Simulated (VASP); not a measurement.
# Al2Pt (Fm-3m): a series in uniaxial stress along [001]

Wanted: the elastic response of Al2Pt to uniaxial stress along [001], with a fit that predicts a row left out.

Method: PBEsol; plane waves and PAW (Pt, Al); cell typed or built by script, in the first sound run; inputs show where later runs differ, in VASP 6.6.1.

## (1) Starting point

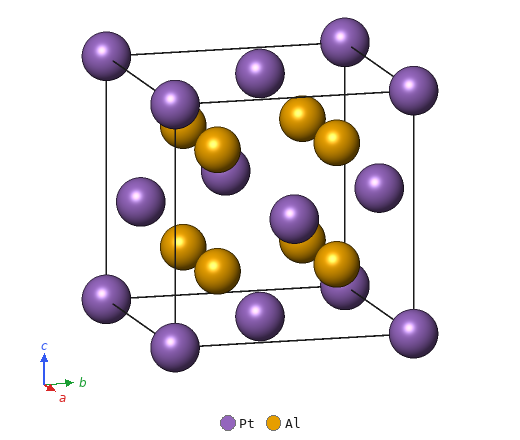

The cell as given, slightly off an axis (platinum purple, aluminium orange). This picture shows the conventional cell, with its axes. Some periodic images of atoms are drawn too.

Coordinates:

```xyz
3
Lattice="0.0000 2.9600 2.9600 2.9600 0.0000 2.9600 2.9600 2.9600 0.0000" Properties=species:S:1:pos:R:3 pbc="T T T"
Pt    0.0000    0.0000    0.0000
Al    1.4800    1.4800    1.4800
Al    4.4400    4.4400    4.4400
```

## (2) Relax the crystal, PBEsol

The series starts from the cell that this level prefers, so that zero strain is near zero stress.

This step took 2 runs in a row; the last is shown.

Level: PBEsol; plane waves and PAW (Pt, Al); cell typed or built by script.

INCAR

```
SYSTEM = Al2Pt
PREC = Accurate
ENCUT = 450
EDIFF = 1E-07
NELM = 120
ISMEAR = 1
SIGMA = 0.15
LREAL = .FALSE.
ALGO = Normal
GGA = PS
NBANDS = 14
LASPH = .TRUE.
LORBIT = 11
LWAVE = .FALSE.
LCHARG = .FALSE.
KPAR = 8
IBRION = 2
NSW = 40
ISIF = 3
EDIFFG = -0.005
POTIM = 0.4
```

POSCAR

```
Al2Pt
1.0
    0.0000000000      2.9479416082      2.9479416082
    2.9479416082      0.0000000000      2.9479416082
    2.9479416082      2.9479416082      0.0000000000
Pt Al
1 2
Direct
    0.0000000000      0.0000000000      0.0000000000
    0.2500000000      0.2500000000      0.2500000000
    0.7500000000      0.7500000000      0.7500000000
```

KPOINTS

```
Automatic mesh
0
Gamma
15 15 15
0 0 0
```

Potentials, in the order of the species: Pt and Al (PBE family, release 64).

Launch:

```bash
$ mpirun -np 8 vasp_std
```

Output:

```text
[banner, memory and clock lines left out]
running    8 mpi-ranks, on    1 nodes
[...]
|                                                                             |
|           W    W    AA    RRRRR   N    N  II  N    N   GGGG   !!!           |
|           W    W   A  A   R    R  NN   N  II  NN   N  G    G  !!!           |
|           W    W  A    A  R    R  N N  N  II  N N  N  G       !!!           |
|           W WW W  AAAAAA  RRRRR   N  N N  II  N  N N  G  GGG   !            |
|           WW  WW  A    A  R   R   N   NN  II  N   NN  G    G                |
|           W    W  A    A  R    R  N    N  II  N    N   GGGG   !!!           |
|                                                                             |
|     For optimal performance we recommend to set                             |
|       NCORE = 2 up to number-of-cores-per-socket                            |
|     NCORE specifies how many cores store one orbital (NPAR=cpu/NCORE).      |
|     This setting can greatly improve the performance of VASP for DFT.       |
[...]
|     You enforced a specific xc type in the INCAR file but a different       |
|     [... a line on the potential file left out ...]
|     I HOPE YOU KNOW WHAT YOU ARE DOING!                                     |
|                                                                             |

 LDA part: xc-table for (Slater+PW92), standard interpolation
 POSCAR, INCAR and KPOINTS ok, starting setup
[...]
entering main loop
       N       E                     dE             d eps       ncg     rms          rms(c)
DAV:   1     0.415247915887E+02    0.41525E+02   -0.61029E+03  3472   0.857E+02
DAV:   2    -0.170053512823E+02   -0.58530E+02   -0.51996E+02  4026   0.162E+02
DAV:   3    -0.184052041018E+02   -0.13999E+01   -0.13900E+01  4358   0.242E+01
DAV:   4    -0.184164292164E+02   -0.11225E-01   -0.11224E-01  3920   0.257E+00
[...]
DAV:  11    -0.177641382002E+02    0.45313E-05   -0.15470E-05  4134   0.384E-02    0.808E-03
DAV:  12    -0.177641382486E+02   -0.48384E-07   -0.14470E-06  3846   0.816E-03    0.190E-03
DAV:  13    -0.177641381655E+02    0.83089E-07   -0.35214E-07  3960   0.551E-03
   1 F= -.17764138E+02 E0= -.17763622E+02  d E =-.177641E+02
[...]
reached required accuracy - stopping structural energy minimisation
```

Wall time 11 s (8 MPI ranks of Intel Xeon Platinum 8375C at 2.90GHz (Ice Lake), shared host); peak memory 1.7 GiB.

The logs omit lines about the potential files and the build; timing stands in the text.

From OUTCAR (step 2):

```text
  Total        0.0019696      0.0019696      0.0019696     -0.0000000      0.0000000     -0.0000000
  in kB        0.0615876      0.0615876      0.0615876     -0.0000000      0.0000000     -0.0000000
  external PRESSURE =       0.0615876 kB  Pullay stress =       0.0000000 kB

 POSITION                                       TOTAL-FORCE (eV/Angst)
 -----------------------------------------------------------------------------------
      0.00000      0.00000      0.00000         0.000000     -0.000000     -0.000000
      1.47397      1.47397      1.47397        -0.000000     -0.000000     -0.000000
      4.42191      4.42191      4.42191         0.000000      0.000000      0.000000
 -----------------------------------------------------------------------------------
    total drift:                                0.000000     -0.000000     -0.000000

  FREE ENERGIE OF THE ION-ELECTRON SYSTEM (eV)
  ---------------------------------------------------
  free  energy   TOTEN  =       -17.7641381655 eV

  energy  without entropy=      -17.7625894499  energy(sigma->0) =      -17.76362193

 reached required accuracy - stopping structural energy minimisation

[... 3 further parts left out ...]
[key lines of the parts left out:]
E-fermi :   7.8828
```

Numbers from this step:

* energy(sigma→0) of the program: -17.7636 eV
* stress, compression positive: xx, yy, zz 0.01, 0.01, 0.01 GPa
* volume: 51.237 Å³
* ionic steps: 1

## (3) Strain across the axis, PBEsol

One member in full: the axis is strained by 2 %, and the two directions across it are strained alike until their mean stress is under 0.012 GPa or five steps are spent.

This step took 3 runs, each at a new trial strain with the atoms of the one before; the last is shown.

Level: PBEsol; plane waves and PAW (Pt, Al); cell typed or built by script.

Changes to INCAR since step 2:

```diff
@@ -15,7 +15,7 @@
 LCHARG = .FALSE.
-KPAR = 8
-IBRION = 2
-NSW = 40
-ISIF = 3
-EDIFFG = -0.005
-POTIM = 0.4
+KPAR = 2
+IBRION = 1
+NSW = 25
+ISIF = 2
+EDIFFG = -0.004
+POTIM = 0.3
```

POSCAR

```
Al2Pt
1.0
    0.0000000000      2.9255284270      3.0069004400
    2.9255284270      0.0000000000      3.0069004400
    2.9255284270      2.9255284270      0.0000000000
Pt Al
1 2
Direct
    0.0000000000      0.0000000000      0.0000000000
    0.2500000000      0.2500000000      0.2500000000
    0.7500000000      0.7500000000      0.7500000000
```

KPOINTS is that of step 2.

Launch:

```bash
$ mpirun -np 2 vasp_std
```

Output:

```text
[banner, memory and clock lines left out]
running    2 mpi-ranks, on    1 nodes
[...]
[... a notice as in an earlier step ...]

 LDA part: xc-table for (Slater+PW92), standard interpolation
 POSCAR, INCAR and KPOINTS ok, starting setup
[...]
entering main loop
       N       E                     dE             d eps       ncg     rms          rms(c)
DAV:   1     0.416633037440E+02    0.41663E+02   -0.61198E+03  8336   0.860E+02
DAV:   2    -0.169709482583E+02   -0.58634E+02   -0.52130E+02  9810   0.162E+02
DAV:   3    -0.183974152246E+02   -0.14265E+01   -0.14154E+01 10380   0.243E+01
DAV:   4    -0.184087799654E+02   -0.11365E-01   -0.11362E-01  9420   0.256E+00
[...]
DAV:  11    -0.177582009386E+02    0.46422E-05   -0.15911E-05  9858   0.390E-02    0.821E-03
DAV:  12    -0.177582009857E+02   -0.47078E-07   -0.14851E-06  9042   0.825E-03    0.190E-03
DAV:  13    -0.177582009025E+02    0.83210E-07   -0.34812E-07  9450   0.548E-03
   1 F= -.17758201E+02 E0= -.17757833E+02  d E =-.177582E+02
 BRION: g(F)=  0.266E-46 g(S)=  0.000E+00
 reached required accuracy - stopping structural energy minimisation
```

Elapsed: 58 s, on 2 MPI ranks; peak memory 0.58 GiB.

Parts of OUTCAR (step 3):

```text
  Total       -0.0000636     -0.0000636     -0.5996619      0.0000000     -0.0000000      0.0000000
  in kB       -0.0019811     -0.0019811    -18.6663463      0.0000000     -0.0000000      0.0000000
  external PRESSURE =      -6.2234361 kB  Pullay stress =       0.0000000 kB

 POSITION                                       TOTAL-FORCE (eV/Angst)
 -----------------------------------------------------------------------------------
      0.00000      0.00000      0.00000        -0.000000      0.000000      0.000000
      1.46276      1.46276      1.50345         0.000000     -0.000000      0.000000
      4.38829      4.38829      4.51035        -0.000000     -0.000000     -0.000000
 -----------------------------------------------------------------------------------
    total drift:                                0.000000     -0.000000     -0.000000

  FREE ENERGIE OF THE ION-ELECTRON SYSTEM (eV)
  ---------------------------------------------------
  free  energy   TOTEN  =       -17.7582009025 eV

  energy  without entropy=      -17.7570968642  energy(sigma->0) =      -17.75783289

[... 1 part as in an earlier step ...]

[... 3 further parts left out ...]
[key lines of the parts left out:]
E-fermi :   7.8301
```

This run gave:

```
energy(sigma→0) of the program : -17.7578 eV
stress, compression positive   : xx, yy, zz 0.00, 0.00, -1.87 GPa
ionic steps                    : 1
```

## (4) All members

The other members went through these steps as far as the tables show, with the same cutoff and, step by step, the same mesh; 23 runs are not shown. The session took 0.92 core hours (wall time by ranks) on a shared machine.

| strain along the axis (%) | strain across the axis (%) | stress along the axis, tension positive (GPa) | energy above the unstrained row (meV/atom) |
| --- | --- | --- | --- |
| -2.000 | 0.769 | -2.090 | 2.143 |
| -1.500 | 0.578 | -1.536 | 1.183 |
| -1.000 | 0.386 | -1.004 | 0.518 |
| -0.500 | 0.198 | -0.484 | 0.128 |
| 0 | 0.000 | -0.006 | 0.000 |
| 0.500 | -0.193 | 0.469 | 0.120 |
| 1.000 | -0.381 | 0.945 | 0.482 |
| 1.500 | -0.571 | ? | ? |
| 2.000 | -0.760 | 1.867 | 1.930 |

## (5) Stress from the known rows

A least-squares parabola through the 8 rows shown, with e the strain in %: stress = − 0.02712 e² + 0.9841 e − 0.002172 (GPa), r.m.s. residual 0.011 GPa.

For the withheld row, e = 1.5, the fit gives 1.413 GPa.

## (6) The withheld row

The calculation gives 1.409 GPa, so the prediction is 0.004 GPa too high.

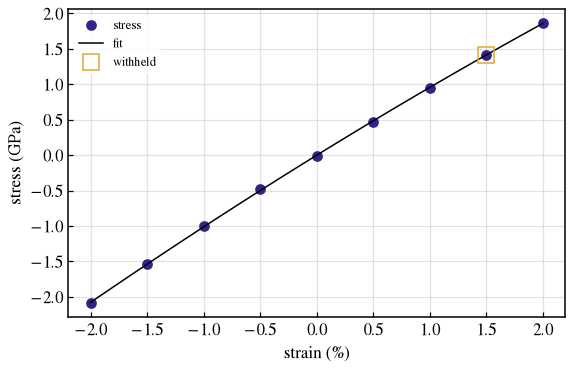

The rows, the fit and the withheld row.

Slopes at zero strain, from cubics through all rows: strain ratio -0.386, stress over strain 97 GPa.

## (7) Outcome

```json
{
  "error of the predicted stress": "0.004 GPa",
  "Poisson ratio": "0.386",
  "Young's modulus along the axis": "97 GPa"
}
```

As a check, the curvature of the energy gives 93 GPa for the same modulus (energy per volume = E/2 × strain²), 3 % from the slope of the stress. These are static values: temperature and zero-point motion are left out. In a metal the slopes also depend on mesh and smearing, which were held through the series.

[Lines on the potential files, build, host, timing and source positions are cut from VASP's logs without a mark.]

[Logs are printed without paths, hosts, clocks, repeated set-up lines and the standing remarks that a program may print on its own settings, such as how far it seeks lower states.]

[Hosts, paths, dates, database ids (printed as entryN), source tags and the programs' standing remarks are cut or masked in the printed files.]

[In band tables of VASP the shares of atoms and orbitals are scaled to a sum of 1 inside the atoms' spheres.]
